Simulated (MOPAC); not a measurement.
## Run report: CH$_{2}$AlClOS, geometry relaxation (part 1 of 2)

The run: geometry relaxation of CH$_{2}$AlClOS, SMILES S[CH]1[O][Al]1[Cl]. Method and program: PM7, closed shell, dispersion built in, COSMO solvent (MOPAC 23.2.5).

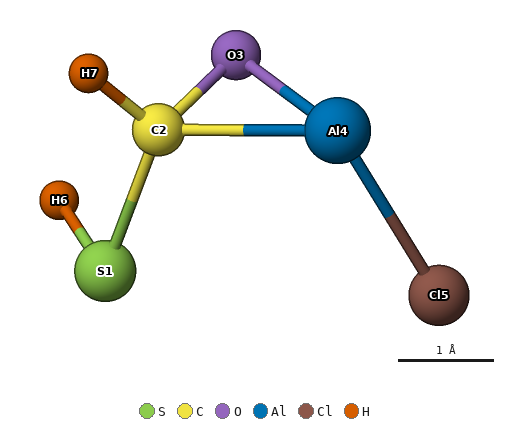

Figure 1. The input geometry (ball-and-stick view, seen at a tilt; atoms are numbered from 1 in the order of the input). Sticks mark near contacts.

Input file (calc.mop):
```
PM7 EPS=2 SINGLET RSOLV=1.0 CYCLES=200 LBFGS NSPA=32 GNORM=1 SCFCRT=0.001 AUX(PRECISION=6) THREADS=1


S    0.000000  1    0.000000  1    0.000000  1     0   0   0
C    1.816530  1    0.000000  1    0.000000  1     1   0   0
O    1.390284  1  111.231557  1    0.000000  1     2   1   0
Al   1.873696  1   71.781816  1  251.347515  1     3   2   1
Cl   2.213397  1  109.419530  1  101.006851  1     4   3   2
H    1.407327  1   92.853665  1  307.343116  1     1   2   3
H    1.109017  1  119.075486  1  134.022198  1     2   1   3
```

Run on 1 thread of Arm Neoverse N1, 90 GiB of memory available, shared host.

Launch command:
```bash
obabel -:"S[CH]1[O][Al]1[Cl]" --gen3d -omopin -xk "PM7 EPS=2 SINGLET RSOLV=1.0 CYCLES=200 LBFGS NSPA=32 GNORM=1 SCFCRT=0.001 AUX(PRECISION=6) THREADS=1" -O calc.mop
mopac calc.mop
```

Log:
```
MOPAC v23.2.5
PM7 CALCULATION RESULTS

 *  PM7        - The PM7 Hamiltonian to be used
 *  SINGLET    - SPIN STATE DEFINED AS A SINGLET
 *  EPS=2      - USE COSMO IMPLICIT SOLVATION MODEL
 *  RSOLV=  1.000
 *  NSPA=   32
 *  LBFGS      - USE THE LBFGS GEOMETRY OPTIMIZER
 *  THREADS=1  - MULTI-THREADING NOT USED
 *  CYCLES=    - DO A MAXIMUM OF 200 STEPS
 *  GNORM      - EXIT WHEN GRADIENT NORM DROPS BELOW 1.000
 *  SCFCRT     - DEFAULT SCF CRITERION REPLACED BY   0.100E-02
 *  AUX        - OUTPUT AUXILIARY INFORMATION
PM7 EPS=2 SINGLET RSOLV=1.0 CYCLES=200 LBFGS NSPA=32 GNORM=1 SCFCRT=0.001 AUX(PRECISION=6) THREADS=1

  ATOM    CHEMICAL      BOND LENGTH      BOND ANGLE     TWIST ANGLE
 NUMBER    SYMBOL       (ANGSTROMS)      (DEGREES)       (DEGREES)
   (I)                     NA:I           NB:NA:I       NC:NB:NA:I       NA    NB    NC
     1       S          0.00000000  *    0.0000000  *    0.0000000  *     0     0     0
     2       C          1.81653000  *    0.0000000  *    0.0000000  *     1     0     0
     3       O          1.39028400  *  111.2315570  *    0.0000000  *     2     1     0
     4      Al          1.87369600  *   71.7818160  * -108.6524850  *     3     2     1
     5      Cl          2.21339700  *  109.4195300  *  101.0068510  *     4     3     2
     6       H          1.40732700  *   92.8536650  *  -52.6568840  *     1     2     3
     7       H          1.10901700  *  119.0754860  *  134.0221980  *     2     1     3

          CARTESIAN COORDINATES

    NO.       ATOM           X           Y           Z

     1         S          0.0000      0.0000      0.0000
     2         C          1.8165      0.0000      0.0000
     3         O          2.3200      1.2959      0.0000
     4        Al          2.6385      0.5438     -1.6863
     5        Cl          1.1281      1.2899     -3.1220
     6         H         -0.0701      0.8526      1.1175
     7         H          2.3555     -0.6736      0.6970

           Empirical Formula: C H2 O S Al Cl  =     7 atoms

      MOLECULAR POINT GROUP   :   C1

 SINGLET STATE CALCULATION

      RHF CALCULATION, NO. OF DOUBLY OCCUPIED LEVELS = 14

          Geometry optimization using L-BFGS
  SCF CRITERION =    0.1000E-02
 CYCLE:     1 TIME:   0.039 TIME LEFT:  2.00D  GRAD.:   205.601 HEAT:  2.911022
 CYCLE:     2 TIME:   0.008 TIME LEFT:  2.00D  GRAD.:   202.785 HEAT:  2.489683
 CYCLE:     3 TIME:   0.012 TIME LEFT:  2.00D  GRAD.:   106.846 HEAT: -25.91765
 CYCLE:     4 TIME:   0.008 TIME LEFT:  2.00D  GRAD.:   203.022 HEAT:  2.587342
 CYCLE:     5 TIME:   0.012 TIME LEFT:  2.00D  GRAD.:   103.342 HEAT: -26.35706
 CYCLE:     6 TIME:   0.008 TIME LEFT:  2.00D  GRAD.:    65.571 HEAT: -35.55116
 CYCLE:     7 TIME:   0.012 TIME LEFT:  2.00D  GRAD.:    50.069 HEAT: -40.21310
 CYCLE:     8 TIME:   0.008 TIME LEFT:  2.00D  GRAD.:    73.383 HEAT: -48.14592
 CYCLE:     9 TIME:   0.012 TIME LEFT:  2.00D  GRAD.:    57.921 HEAT: -52.54243
 CYCLE:    10 TIME:   0.008 TIME LEFT:  2.00D  GRAD.:    64.277 HEAT: -54.65384
 CYCLE:    11 TIME:   0.012 TIME LEFT:  2.00D  GRAD.:    44.630 HEAT: -58.56135
 CYCLE:    12 TIME:   0.012 TIME LEFT:  2.00D  GRAD.:    19.071 HEAT: -59.28056
 CYCLE:    13 TIME:   0.012 TIME LEFT:  2.00D  GRAD.:    24.366 HEAT: -60.08897
 CYCLE:    14 TIME:   0.008 TIME LEFT:  2.00D  GRAD.:     6.252 HEAT: -60.34745
 CYCLE:    15 TIME:   0.008 TIME LEFT:  2.00D  GRAD.:     5.018 HEAT: -60.41743
 CYCLE:    16 TIME:   0.012 TIME LEFT:  2.00D  GRAD.:     4.564 HEAT: -60.52741
 CYCLE:    17 TIME:   0.008 TIME LEFT:  2.00D  GRAD.:     5.272 HEAT: -60.63439
 CYCLE:    18 TIME:   0.012 TIME LEFT:  2.00D  GRAD.:     4.511 HEAT: -60.73469
 CYCLE:    19 TIME:   0.008 TIME LEFT:  2.00D  GRAD.:     2.935 HEAT: -60.78578
 CYCLE:    20 TIME:   0.012 TIME LEFT:  2.00D  GRAD.:     4.735 HEAT: -60.82581
 CYCLE:    21 TIME:   0.008 TIME LEFT:  2.00D  GRAD.:     4.658 HEAT: -60.89062
 CYCLE:    22 TIME:   0.012 TIME LEFT:  2.00D  GRAD.:     3.400 HEAT: -61.01217
 CYCLE:    23 TIME:   0.008 TIME LEFT:  2.00D  GRAD.:     6.286 HEAT: -61.17295
 CYCLE:    24 TIME:   0.012 TIME LEFT:  2.00D  GRAD.:     8.187 HEAT: -61.21751
 CYCLE:    25 TIME:   0.012 TIME LEFT:  2.00D  GRAD.:     5.752 HEAT: -61.25810
 CYCLE:    26 TIME:   0.008 TIME LEFT:  2.00D  GRAD.:     7.723 HEAT: -61.27656
 CYCLE:    27 TIME:   0.012 TIME LEFT:  2.00D  GRAD.:    22.166 HEAT: -61.14723
 CYCLE:    28 TIME:   0.012 TIME LEFT:  2.00D  GRAD.:     5.594 HEAT: -61.34123
 CYCLE:    29 TIME:   0.008 TIME LEFT:  2.00D  GRAD.:     2.452 HEAT: -61.33998
 CYCLE:    30 TIME:   0.012 TIME LEFT:  2.00D  GRAD.:     1.383 HEAT: -61.33372
 CYCLE:    31 TIME:   0.008 TIME LEFT:  2.00D  GRAD.:     0.710 HEAT: -61.34473

 -------------------------------------------------------------------------------
 PM7 EPS=2 SINGLET RSOLV=1.0 CYCLES=200 LBFGS NSPA=32 GNORM=1 SCFCRT=0.001 AUX(PRECISION=6) THREADS=1

     HERBERTS TEST WAS SATISFIED IN BFGS
     SCF FIELD WAS ACHIEVED

                              PM7 CALCULATION

          FINAL HEAT OF FORMATION =        -61.34475 KCAL/MOL =    -256.66644 KJ/MOL
          VAN DER WAALS AREA      =        137.75 SQUARE ANGSTROMS

          DIELECTRIC ENERGY       =         -0.18851 EV
          COSMO AREA              =        137.75 SQUARE ANGSTROMS
          COSMO VOLUME            =        128.80 CUBIC ANGSTROMS

          GRADIENT NORM           =          0.71020          =       0.26843 PER ATOM
          IONIZATION POTENTIAL    =          8.646472 EV
          HOMO LUMO ENERGIES (EV) =         -8.646 -0.769
          NO. OF FILLED LEVELS    =         14
          MOLECULAR WEIGHT        =        124.5207         POINT GROUP:  C1

          MOLECULAR DIMENSIONS (Angstroms)

            Atom       Atom       Distance
            H     6   Cl     5     5.78565
            S     1    H     7     2.38830
            O     3    H     7     1.77253

          SCF CALCULATIONS        =         33

          WALL-CLOCK TIME         =      0.352 SECONDS
          COMPUTATION TIME        =      0.351 SECONDS

  ATOM    CHEMICAL      BOND LENGTH      BOND ANGLE     TWIST ANGLE
 NUMBER    SYMBOL       (ANGSTROMS)      (DEGREES)       (DEGREES)
   (I)                     NA:I           NB:NA:I       NC:NB:NA:I       NA    NB    NC
     1       S          0.00000009  *    0.0000003  *   -0.0000011  *     0     0     0
     2       C          1.78273504  *    0.0000000  *    0.0000000  *     1     0     0
     3       O          1.51252475  *  113.7419108  *    0.0000000  *     2     1     0
     4      Al          1.75969990  *   79.1505045  * -101.0817160  *     3     2     1
     5      Cl          1.93395096  *  161.8940499  * -177.8952406  *     4     3     2
     6       H          1.33743651  *  103.7401648  *  -61.0809640  *     1     2     3
     7       H          1.08128096  *  118.1949039  *  129.3289570  *     2     1     3

                             CARTESIAN COORDINATES

   1    S        0.000000093     0.000000329    -0.000001096
   2    C        1.782735130     0.000000329    -0.000001096
   3    O        2.391704000     1.384517583    -0.000001096
   4   Al        2.562416525     0.947578925    -1.696021612
   5   Cl        3.017960070     1.013640553    -3.574393849
   6    H       -0.317666692     0.628240716     1.137161271
   7    H        2.293610514    -0.603972924     0.737149608

           Empirical Formula: C H2 O S Al Cl  =     7 atoms

      MOLECULAR POINT GROUP   :   C1

                  EIGENVALUES
 -30.04382 -26.79290 -26.42452 -20.78020 -15.63063 -15.26833 -14.25461 -13.72144
 -13.54513 -13.21916 -12.07119 -10.18624  -9.56031  -8.64647  -0.76948  -0.11985
   0.10281   0.35063   0.66767   1.08587   1.13254   1.20713   2.25621   3.01532
   3.59946   4.21427   6.53851  16.20611  16.23831  17.50705  18.72656  20.41589
  66.18105  66.18326  67.13213  67.20764  67.24688

              NET ATOMIC CHARGES AND DIPOLE CONTRIBUTIONS

  ATOM NO.   TYPE          CHARGE      No. of ELECS.   s-Pop       p-Pop       d-Pop
    1          S          -0.297191        6.2972     1.86973     4.26205     0.16541
    2          C          -0.190711        4.1907     1.10005     3.09066
    3          O          -0.311814        6.3118     1.81852     4.49329
    4         Al           0.216382        2.7836     0.19962     1.79300     0.79099
    5         Cl           0.242256        6.7577     1.94211     4.81443     0.00121
    6          H           0.185501        0.8145     0.81450
    7          H           0.155577        0.8444     0.84442
 DIPOLE           X         Y         Z       TOTAL
 POINT-CHG.     2.391     0.199    -4.358     4.975
 HYBRID         0.505     1.087     0.959     1.535
 SUM            2.895     1.286    -3.399     4.647

          ATOMIC ORBITAL ELECTRON POPULATIONS

     Atom    s        px        py        pz      x^2-y^2     xz        z^2       yz        xy
    1  S   1.86973   1.07921   1.79258   1.39025   0.03130   0.04423   0.03937   0.03983   0.01068
    2  C   1.10005   0.88074   0.88484   1.32508
    3  O   1.81852   1.59387   1.28399   1.61543
    4 Al   0.19962   0.47369   0.59365   0.72566   0.02906   0.21254   0.27341   0.23676   0.03922
    5 Cl   1.94211   1.67952   1.70723   1.42767   0.00009   0.00039   0.00022   0.00045   0.00007
    6  H   0.81450
    7  H   0.84442

 *                    *
 * JOB ENDED NORMALLY *
 *                    *

 TOTAL JOB TIME:             0.36 SECONDS

 == MOPAC DONE ==
```

Trajectory as extended XYZ (Å, eV, eV/Å), 31 frames, from step=0 to step=30:
```
7
Properties=species:S:1:pos:R:3 step=0 energy=0.12623
S     0.0000    0.0000    0.0000
C     1.8165    0.0000    0.0000
O     2.3200    1.2959    0.0000
Al    2.6385    0.5438   -1.6863
Cl    1.1281    1.2899   -3.1220
H    -0.0701    0.8526    1.1175
H     2.3555   -0.6736    0.6970
7
Properties=species:S:1:pos:R:3 step=1 energy=0.10796
S     0.0000    0.0000    0.0000
C     1.8166    0.0000    0.0000
O     2.3206    1.2970    0.0000
Al    2.6399    0.5468   -1.6870
Cl    1.1311    1.2935   -3.1225
H    -0.0702    0.8524    1.1172
H     2.3554   -0.6735    0.6970
7
Properties=species:S:1:pos:R:3 step=2 energy=-1.12390
S     0.0000    0.0000    0.0000
C     1.8188    0.0000    0.0000
O     2.3748    1.3964    0.0000
Al    2.7450    0.8300   -1.6826
Cl    1.4316    1.5944   -3.0965
H    -0.0920    0.8296    1.0841
H     2.3403   -0.6617    0.7041
7
Properties=species:S:1:pos:R:3 step=3 energy=0.11220
S     0.0000    0.0000    0.0000
C     1.8166    0.0000    0.0000
O     2.3206    1.2970    0.0000
Al    2.6399    0.5468   -1.6870
Cl    1.1311    1.2935   -3.1225
H    -0.0702    0.8524    1.1172
H     2.3554   -0.6735    0.6970
7
Properties=species:S:1:pos:R:3 step=4 energy=-1.14295
S     0.0000    0.0000    0.0000
C     1.8188    0.0000    0.0000
O     2.3757    1.3980    0.0000
Al    2.7454    0.8328   -1.6800
Cl    1.4356    1.5961   -3.0932
H    -0.0922    0.8294    1.0837
H     2.3402   -0.6616    0.7042
7
Properties=species:S:1:pos:R:3 step=5 energy=-1.54164
S     0.0000    0.0000    0.0000
C     1.8089    0.0000    0.0000
O     2.3952    1.4409    0.0000
Al    2.7671    0.9757   -1.6270
Cl    1.6470    1.7090   -3.0389
H    -0.1177    0.8109    1.0575
H     2.3143   -0.6442    0.7092
7
Properties=species:S:1:pos:R:3 step=6 energy=-1.74381
S     0.0000    0.0000    0.0000
C     1.7924    0.0000    0.0000
O     2.3825    1.4306    0.0000
Al    2.7330    0.9606   -1.6282
Cl    1.7081    1.6527   -3.1354
H    -0.1454    0.8076    1.0539
H     2.2912   -0.6287    0.7168
7
Properties=species:S:1:pos:R:3 step=7 energy=-2.08780
S     0.0000    0.0000    0.0000
C     1.7422    0.0000    0.0000
O     2.3841    1.3978    0.0000
Al    2.5911    0.9322   -1.6261
Cl    1.9096    1.6096   -3.2700
H    -0.3526    0.7777    1.0283
H     2.2249   -0.5439    0.7999
7
Properties=species:S:1:pos:R:3 step=8 energy=-2.27846
S     0.0000    0.0000    0.0000
C     1.7455    0.0000    0.0000
O     2.4377    1.3755    0.0000
Al    2.5005    0.9160   -1.6720
Cl    2.0870    1.4708   -3.4638
H    -0.5510    0.7212    0.9726
H     2.2149   -0.4456    0.8783
```
